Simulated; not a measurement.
## Nudged elastic band of WH₂Cl₄F

The run: nudged elastic band of WH₂Cl₄F, multiplicity 2. Method and program: UHF/def2-SVP.

The run did not end well. One setting was made poor on purpose. It belongs to a series of runs on one base structure; here: band between the two ends.

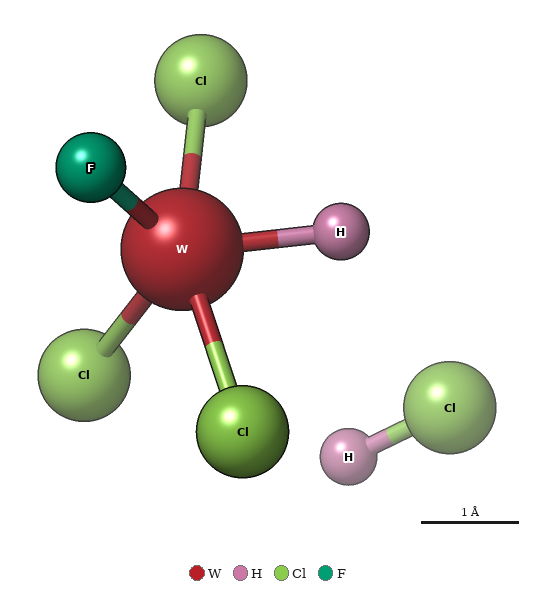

*The starting structure (ball-and-stick view, seen at a tilt). Sticks mark near contacts.*

Bond lengths as drawn: Cl–H 1.27 Å, Cl–W 2.30 to 2.32 Å, F–W 1.82 Å and H–W 1.66 Å.

**Outcome**

```tsv
quantity	value
outcome	not converged
barrier, forward (band not converged)	4.277 eV
barrier, backward	4.601 eV
hardware	4 threads of Intel Xeon (Granite Rapids), 16 GiB of memory available, shared host
wall time	2.7 min (CPU time 9.9 min)
peak memory	0.62 GiB
```

**Diagnosis**

The run did not converge: “NEB band did not converge after 3 iterations: max|band force component| = 3.40e1 eV/Å (threshold 5.0e-2); raise `neb.max_iterations` in a new run, which can start from the last band evaluated (`neb.initial_path`, with `crystal.atoms` and `neb.final_atoms` set to its first and last images), add images, or start from endpoints closer to local minima …” Its last values are not results. A deliberately poor setting: few iterations.

**Input**
```yaml
crystal:
  periodic: [false, false, false]
  atoms:
    - { symbol: W, position_ang: [-0.001298, -1.0772, 0.226966] }
    - { symbol: H, position_ang: [0.007036, 3.104249, -0.096655] }
    - { symbol: Cl, position_ang: [2.274532, -0.727946, 0.506779] }
    - { symbol: Cl, position_ang: [0.000884, 2.988075, 1.171132] }
    - { symbol: Cl, position_ang: [-2.277719, -0.729098, 0.503062] }
    - { symbol: F, position_ang: [-0.000802, -2.890463, 0.138391] }
    - { symbol: Cl, position_ang: [-0.000144, 0.238255, -1.66221] }
    - { symbol: H, position_ang: [-0.002489, -0.365871, 1.722535] }
magnetization:
  spin_polarized: true
  initial_magnetization: 1
basis:
  gaussian: { orbitals: def2-SVP }
hamiltonian:
  xc: hf
neb:
  order_check: false
  images: 5
  f_tol: 0.05
  max_iterations: 3
  final_atoms:
    - { symbol: W, position_ang: [-0.00035646, -0.26808517, -0.56039129] }
    - { symbol: H, position_ang: [0.00156053, 0.56781805, 3.23029101] }
    - { symbol: Cl, position_ang: [2.33022057, -0.34373344, -0.46255123] }
    - { symbol: Cl, position_ang: [-0.00018957, 1.98976109, -0.48388336] }
    - { symbol: Cl, position_ang: [-2.33134806, -0.34415528, -0.46069665] }
    - { symbol: F, position_ang: [0.00041047, -1.37621087, 0.88053283] }
    - { symbol: Cl, position_ang: [-0.0015175, -0.98301343, -2.70268678] }
    - { symbol: H, position_ang: [0.00122002, 1.29762005, 3.06938547] }
  initial_path:
    images:
      - { positions_ang: [[-0.001298, -1.0772, 0.226966], [0.007036, 3.104249, -0.096655], [2.274532, -0.727946, 0.506779], [0.000884, 2.988075, 1.171132], [-2.277719, -0.729098, 0.503062], [-0.000802, -2.890463, 0.138391], [-0.000144, 0.238255, -1.66221], [-0.002489, -0.365871, 1.722535]] }
      - { positions_ang: [[-0.00085377, -0.72784445, 0.15388241], [0.00461645, 2.12138638, 0.59190627], [2.31303289, -0.49507265, 0.34053498], [0.00067519, 2.77549277, 0.70859565], [-2.31513443, -0.49571225, 0.33783584], [-0.00058061, -2.55063402, 0.15267839], [1.963e-05, 0.07439478, -1.89872214], [-0.00177535, -0.16200957, 2.12328861]] }
      - { positions_ang: [[-0.00040954, -0.3784889, 0.08079882], [0.00219691, 1.13852376, 1.28046753], [2.35153377, -0.2621993, 0.17429096], [0.00046637, 2.56291054, 0.2460593], [-2.35254985, -0.26232649, 0.17260967], [-0.00035922, -2.21080503, 0.16696578], [0.00018325, -0.08946543, -2.13523428], [-0.00106169, 0.04185185, 2.52404221]] }
      - { positions_ang: [[3.469e-05, -0.02913335, 0.00771522], [-0.00022264, 0.15566114, 1.9690288], [2.39003466, -0.02932595, 0.00804694], [0.00025756, 2.35032831, -0.21647705], [-2.38996528, -0.02894074, 0.00738351], [-0.00013783, -1.87097605, 0.18125318], [0.00034688, -0.25332565, -2.37174642], [-0.00034804, 0.24571328, 2.92479582]] }
      - { positions_ang: [[-9.57e-05, -0.10878396, -0.18165361], [0.00037175, 0.29304678, 2.38944954], [2.37009663, -0.13412845, -0.14881911], [0.00010852, 2.23013924, -0.30561248], [-2.37042621, -0.13401225, -0.14864321], [4.494e-05, -1.70605432, 0.41434639], [-0.00027458, -0.49655491, -2.48205987], [0.00017465, 0.59634887, 2.97299237]] }
      - { positions_ang: [[-0.00022608, -0.18843457, -0.37102245], [0.00096614, 0.43043242, 2.80987027], [2.3501586, -0.23893094, -0.30568517], [-4.053e-05, 2.10995016, -0.39474792], [-2.35088713, -0.23908377, -0.30466993], [0.00022771, -1.54113259, 0.64743961], [-0.00089604, -0.73978417, -2.59237333], [0.00069733, 0.94698446, 3.02118892]] }
      - { positions_ang: [[-0.00035646, -0.26808517, -0.56039129], [0.00156053, 0.56781805, 3.23029101], [2.33022057, -0.34373344, -0.46255123], [-0.00018957, 1.98976109, -0.48388336], [-2.33134806, -0.34415528, -0.46069665], [0.00041047, -1.37621087, 0.88053283], [-0.0015175, -0.98301343, -2.70268678], [0.00122002, 1.29762005, 3.06938547]] }
```

Launched with:
```bash
dft run input.yaml --threads 4 --pin off --max-ram 5120MiB --backend cpu --events-out ev --progress --plain --runs-dir out
```

**Output**
```
Engine: dft, x86_64-unknown-linux-gnu
Functional definition: HF
  exchange = exact_x
  correlation = 0
1284 factors; integrals over basis functions are off by at most 2.3e-4 eV
mean field evaluation 1: about -54538.3897 eV, gradient 3.3e1 eV
mean field evaluation 2: about -54538.3989 eV, gradient 3.3e1 eV
mean field evaluation 4: about -54544.0449 eV, gradient 2.9e0 eV
mean field evaluation 8: about -54544.1757 eV, gradient 3.7e-1 eV
mean field evaluation 16: about -54544.2233 eV, gradient 2.5e-5 eV
mean field evaluation 32: about -54543.9789 eV, gradient 9.0e-1 eV
mean field evaluation 64: about -54544.0529 eV, gradient 9.9e-1 eV
mean field evaluation 96: about -54542.9081 eV, gradient 3.6e-1 eV
mean field evaluation 128: about -54537.1040 eV, gradient 1.9e1 eV
mean field evaluation 160: about -54544.1757 eV, gradient 3.1e-1 eV
mean field -54544.22327770 eV, -2004.4632340530 hartree, gradient 2.5e-5 eV, S^2 0.768087; 3 other end points of the search recorded, 0 dependent functions left out
the calculation of the forces begins
reference -54544.22327770 eV, -2004.4632340530 hartree; 47, 46 occupied and 81, 82 virtual orbitals, 1284 factors
1279 factors; integrals over basis functions are off by at most 8.4e-4 eV
mean field evaluation 192: about -54534.0858 eV, gradient 5.0e1 eV
mean field evaluation 224: about -54539.4526 eV, gradient 1.7e1 eV
mean field evaluation 256: about -54544.1924 eV, gradient 5.9e-1 eV
mean field evaluation 288: about -54543.0984 eV, gradient 6.6e-1 eV
mean field evaluation 320: about -54542.6667 eV, gradient 2.8e0 eV
mean field evaluation 352: about -54544.1925 eV, gradient 2.4e-1 eV
mean field evaluation 384: about -54541.0315 eV, gradient 1.2e0 eV
mean field evaluation 416: about -54544.5179 eV, gradient 8.4e-1 eV
mean field evaluation 448: about -54538.2791 eV, gradient 6.3e0 eV
mean field -54544.54681593 eV, -2004.4751238637 hartree, gradient 1.5e-5 eV, S^2 0.761151; 5 other end points of the search recorded, 0 dependent functions left out
[... from here on the field's lines of each further geometry are left out, up to the last ...]
NEB iter   1: max|band force component| = 1.574e2 eV/Å  barrier→ = 26.8753 eV  barrier← = 27.1988 eV  Δτ_max = 0.2000 Å  (4486 SCF iters)
NEB iter   2: max|band force component| = 5.548e1 eV/Å  barrier→ = 8.3013 eV  barrier← = 8.6248 eV  Δτ_max = 0.2000 Å  (493 SCF iters)
the calculation of the forces begins
reference -54544.16871564 eV, -2004.4612289345 hartree; 47, 46 occupied and 81, 82 virtual orbitals, 1284 factors
these checks for a lower state are left out or cut short: starts, cluster_reference, orbital_swaps, neighbouring_geometries, increment
1283 factors; integrals over basis functions are off by at most 1.5e-3 eV
mean field -54544.46095542 eV, -2004.4719685483 hartree, gradient 1.5e-5 eV, S^2 0.760910; 0 other end points of the search recorded, 0 dependent functions left out
the calculation of the forces begins
reference -54544.46095542 eV, -2004.4719685483 hartree; 47, 46 occupied and 81, 82 virtual orbitals, 1283 factors
NEB iter   3: max|band force component| = 3.402e1 eV/Å  barrier→ = 4.2772 eV  barrier← = 4.6007 eV  Δτ_max = 0.1968 Å  (386 SCF iters)
```

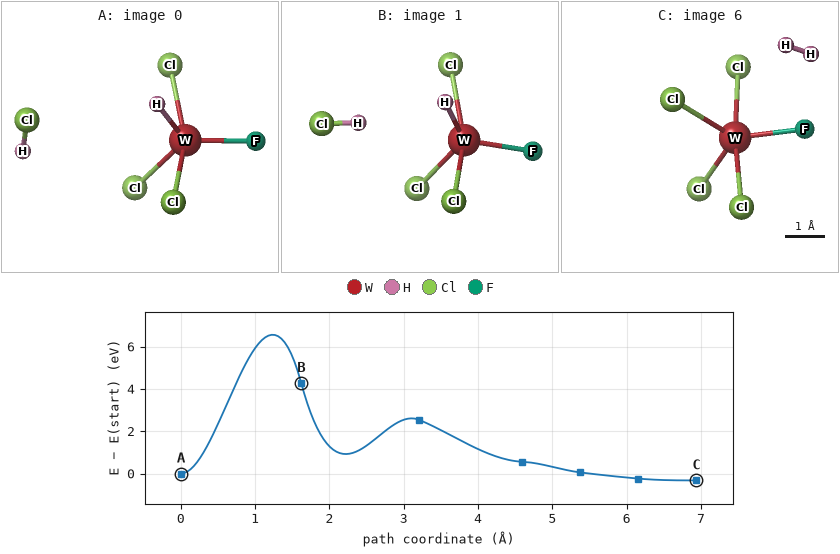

*Images of the last band (counted from 0; ball-and-stick, seen at a tilt) above the energy along the path; the line is a cubic interpolation that uses the forces.*

The highest image is number 1, 4.277 eV above the start and 4.601 eV above the end; the end lies 0.324 eV below the start. The path is 6.94 Å long. The band had not converged after 3 iterations.

```
Unfinished report: {"positions_ang":[[-0.0008350303527833195,-0.8105201457813176,0.26871438020015126],[0.006372326712307164,1.9809460445677738,0.6825539099103771],[2.267035049149349,-0.4696253412368425,0.5249420774864184],[-0.0022002538123463357,2.916754264672029,0.5621511081735193],[-2.268528865787311,-0.4685863272487329,0.5228594507336004],[-0.0008018162233879831,-2.625982147880629,0.003103509316834771],[0.0003433435541846106,0.15263200011024763,-1.8064239948219478],[-0.0013847532400119585,-0.13561735720252788,1.7520995690010468]],"unchecked":["starts","cluster_reference","orbital_swaps","neighbouring_geometries","increment"],"mean_field":{"relativity":"none","state":{"energy":{"ev":-54539.94610751466,"hartree":-2004.3060509479167},"converged":true,"gradient_ev":0.000020506635016620714,"stability":{"kind":"minimum","curvature_ev":1.1029464023992301},"curvature_floor_ev":0.00030000000000000003,"spin_squared":0.7675799682901712},"others":[],"fillings":{"estimated":0,"unestimated":0,"tried":0,"untried":0,"excluded_magnetic_sites":0},"n_dropped_functions":0,"n_trapped_functions":0,"passes":{"evaluations":6,"products":56},"factors":{"origin":"Cholesky decomposition","count":1284,"bound_ev":0.0002912586626964882},"gradient_stop_ev":0.00003308839207197691,"reference_kind":"stationary","symmetry":{"irreps":["A"],"axes":[[0.9999999844889857,-0.000053731342596085925,0.0001677348230967857],[0.000054010136444209514,0.9999986165060559,-0.0016625489102985679],[-0.00016764526005159174,0.00166255794389143,0.9999986038971003]],"occupied":[{"A":47},{"A":46}]},"held":{"pivots":1284,"left_out":0,"joined":0},"density_repulsion":{"missed_ev":0.000021400849168898242,"excess_ev":1.9113727603161378e-7,"most_excess_ev":0.0002511,"are_drawn_again":false,"n_first_factors":1284,"energy_change_ev":0.0,"n_dropped_ends":0}},"factors":{"origin":"Cholesky decomposition","count":1284,"bound_ev":0.0002912586626964882},"n_frozen":0,"n_occupied":[47,46],"n_virtual":[81,82],"reference":{"ev":-54539.94610751466,"hartree":-2004.3060509479167},"total":{"ev":-54539.94610751466,"hartree":-2004.3060509479167},"forces_ev_per_angstrom":[[-0.0023741003397011184,-2.4072957338833154,-1.8439915900944128],[0.28785771680098726,-30.369332069169513,4.0669916536409385],[0.12630991754026977,0.16070224644968586,0.2020092083745755],[-0.2842882013509904,30.879960846796493,-3.9078924023547814],[-0.1280808645359401,0.1584035172440015,0.2019417864958257],[-0.00022707862818743604,0.6321899824826175,0.5120487618477615],[0.0006227639919070047,0.35799259392860827,0.0725289786571286],[0.00017984652343035822,0.587378616153045,0.696363603432397]],"charge_distribution":{"dipole_moment_e_ang":[0.0009020904438299647,-0.12821255447210458,0.2915730027674306],"mulliken_charges_e":[1.539930427414058,-0.09331137494888964,-0.33140253569003875,0.12666337037905961,-0.3310281927570067,-0.42454219405253646,-0.28146716370682867,-0.2048423366379042],"lowdin_charges_e":[-0.7667746470431549,-0.41328051842219016,0.2658440301166394,0.4956015282182449,0.2662358089389478,-0.013616907276322365,0.2815312366474103,-0.1155405311796136]},"n_threads":4,"memory_gib":4.261363637633622,"seconds":{"hamiltonian":1.855736447,"orbitals":0.0,"second_order":0.0,"solver_start":0.0,"cycles":0.0,"cycle":0.0,"perturbative":0.0,"full_ci_increment":0.0,"forces":0.0}}
this run last wrote the band of iteration 3 to [file]
Error: NEB band did not converge after 3 iterations: max|band force component| = 3.40e1 eV/Å (threshold 5.0e-2); raise `neb.max_iterations` in a new run, which can start from the last band evaluated (`neb.initial_path`, with `crystal.atoms` and `neb.final_atoms` set to its first and last images), add images, or start from endpoints closer to local minima. Where this run's directory can be resumed (`checkpoint.write`), a resume goes on for up to `neb.max_iterations` more; to start a new run from the last band, take its images' positions from the `neb_iteration` event of iteration 3 (`data.images[].positions_ang`), in the event stream of the run that computed that iteration (not this run's, if it was resumed behind it). With `checkpoint.write`, `steps/00-neb/state/checkpoint.json` in the run directory holds the last saved band, under `neb.evaluated.images[].positions_ang` (a band under a hybrid functional on support functions is neither saved nor resumed: `neb.initial_path` says where its path is): check the last entry of `neb.iterations` there, which is earlier than 3 if that iteration was not saved or its write failed. If the band's step has no `state` directory and holds `state.next`, a write was cut short, and the file is under `state.next` instead (behind a loss of power it can be under `state.prev`)
this run wrote the band of iteration 3 to [file] as well, whether or not its events were kept: a new run's `neb.initial_path` can list its `images[].positions_ang`
a run's events are kept only if it was started with --events-out <file>, and are in that file
```

**The last band as extended XYZ (Å, eV, eV/Å)**
```
8
Properties=species:S:1:pos:R:3:forces:R:3 image=0 energy=-54544.22328
W    -0.0013   -1.0772    0.2270    0.0002   0.0059   0.0026
H     0.0070    3.1042   -0.0967   -0.0001  -0.0021   0.0075
Cl    2.2745   -0.7279    0.5068    0.0054  -0.0004   0.0003
Cl    0.0009    2.9881    1.1711    0.0000   0.0018  -0.0060
Cl   -2.2777   -0.7291    0.5031   -0.0053  -0.0002   0.0008
F    -0.0008   -2.8905    0.1384    0.0001  -0.0046   0.0020
Cl   -0.0001    0.2383   -1.6622    0.0003   0.0027  -0.0092
H    -0.0025   -0.3659    1.7225   -0.0006  -0.0030   0.0020
8
Properties=species:S:1:pos:R:3:forces:R:3 image=1 energy=-54539.94611
W    -0.0008   -0.8105    0.2687   -0.0024  -2.4073  -1.8440
H     0.0064    1.9809    0.6826    0.2879 -30.3693   4.0670
Cl    2.2670   -0.4696    0.5249    0.1263   0.1607   0.2020
Cl   -0.0022    2.9168    0.5622   -0.2843  30.8800  -3.9079
Cl   -2.2685   -0.4686    0.5229   -0.1281   0.1584   0.2019
F    -0.0008   -2.6260    0.0031   -0.0002   0.6322   0.5120
Cl    0.0003    0.1526   -1.8064    0.0006   0.3580   0.0725
H    -0.0014   -0.1356    1.7521    0.0002   0.5874   0.6964
8
Properties=species:S:1:pos:R:3:forces:R:3 image=2 energy=-54541.68648
W    -0.0003   -0.5160   -0.0474    0.0008  -0.5487  -1.1193
H     0.0012    1.2948    1.0954    0.0043  -1.9747   2.9064
Cl    2.2924   -0.3198    0.2079    0.5332   0.0112   0.0507
Cl    0.0003    2.2864    0.4381   -0.0030   3.8288  -2.2385
Cl   -2.2929   -0.3190    0.2065   -0.5338   0.0104   0.0509
F    -0.0003   -2.2416    0.5051   -0.0014  -0.7532   0.1091
Cl    0.0004    0.2321   -2.2515    0.0000  -0.2596   0.3044
H    -0.0007    0.1232    2.3559   -0.0003  -0.3142  -0.0639
8
Properties=species:S:1:pos:R:3:forces:R:3 image=3 energy=-54543.66427
W     0.0000   -0.1238   -0.1736    0.0001   0.5452   0.5932
H     0.0001    0.4742    1.8523    0.0006   0.7590   0.0597
Cl    2.3131   -0.1940    0.1618   -0.0078  -0.1432  -0.0727
Cl    0.0002    2.2074   -0.0583   -0.0001  -0.3422   0.5896
Cl   -2.3133   -0.1935    0.1609    0.0082  -0.1437  -0.0723
F    -0.0001   -1.8996    0.3693   -0.0006   0.5633   0.1068
Cl    0.0003    0.0479   -2.3332    0.0003  -0.5716  -1.8679
H    -0.0003    0.2213    2.5309   -0.0007  -0.6668   0.6635
8
Properties=species:S:1:pos:R:3:forces:R:3 image=4 energy=-54544.16872
W    -0.0001   -0.1061   -0.3245    0.0007   0.8325  -0.3339
H     0.0007    0.3222    2.1263    0.0011  -0.1484   0.1336
Cl    2.3168   -0.1552   -0.0268    0.0970  -0.0577  -0.1735
Cl    0.0000    2.1568   -0.1185    0.0001   0.0149   0.0234
Cl   -2.3170   -0.1549   -0.0266   -0.0968  -0.0587  -0.1731
F     0.0001   -1.6601    0.5949   -0.0013  -0.6313   0.5595
Cl   -0.0002   -0.4489   -2.5257   -0.0001  -0.0821  -0.3697
H    -0.0001    0.5863    2.8109   -0.0008   0.1309   0.3337
8
Properties=species:S:1:pos:R:3:forces:R:3 image=5 energy=-54544.46096
W    -0.0003   -0.1741   -0.4552    0.0023   0.6746  -0.2165
H     0.0009    0.3034    2.6626    0.0007  -0.9747  -0.1360
Cl    2.3303   -0.2123   -0.2579   -0.0275  -0.0543  -0.1403
Cl   -0.0002    2.0851   -0.2563    0.0002  -0.0485  -0.0722
Cl   -2.3309   -0.2120   -0.2568    0.0287  -0.0566  -0.1385
F     0.0006   -1.4635    0.8002   -0.0035  -0.5162   0.5733
Cl   -0.0009   -0.7738   -2.6192   -0.0003   0.0177  -0.1453
H     0.0005    0.9873    2.8926   -0.0007   0.9580   0.2755
8
Properties=species:S:1:pos:R:3:forces:R:3 image=6 energy=-54544.54682
W    -0.0004   -0.2681   -0.5604   -0.0059   0.0045  -0.0151
H     0.0016    0.5678    3.2303    0.0000   0.0186  -0.0044
Cl    2.3302   -0.3437   -0.4626    0.0019   0.0007   0.0016
Cl   -0.0002    1.9898   -0.4839   -0.0010  -0.0042  -0.0023
Cl   -2.3313   -0.3442   -0.4607    0.0054   0.0016   0.0025
F     0.0004   -1.3762    0.8805   -0.0010  -0.0055   0.0082
Cl   -0.0015   -0.9830   -2.7027    0.0006   0.0026   0.0026
H     0.0012    1.2976    3.0694    0.0000  -0.0183   0.0068
```
